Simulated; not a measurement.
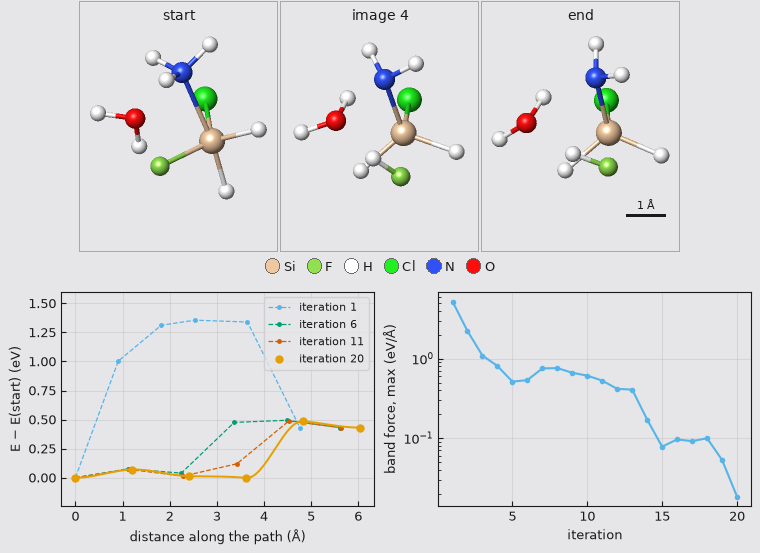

NEB run on SiNH$_{7}$OClF. Images are numbered from 0 (start) to 5 (end). The plot follows the band through its iterations. The picture is a ball-and-stick view, seen from a free direction.

Computed with an electronic-structure code, RKS PBE-D4/def2-SVP. Set-up: 4 movable images; no climbing image; force threshold 0.03 eV/Å; iteration limit 60; starting path through a guess of the saddle point.

Question: Judge this run.

Answer: The run is converged, with reservations. The band converged in 20 iterations. The largest component of the band force went from 5.2 to 0.018 eV/Å. No image climbed, so unless symmetry puts the highest image on the saddle point, the true maximum along this path can be higher. The first iteration put the highest image at 1.36 eV. Forward barrier 0.49 eV, backward barrier 0.06 eV, with image 4 at the top; the reaction energy is +0.43 eV. The profile has 2 maxima (images 1, 4) with a dip at image 3 (0.00 eV), so the process runs in steps.

Cost: 2.1 min on 2 threads of Intel(R) Xeon(R) Platinum 8488C (Sapphire Rapids), with other jobs on the host, peak memory 0.17 GiB.
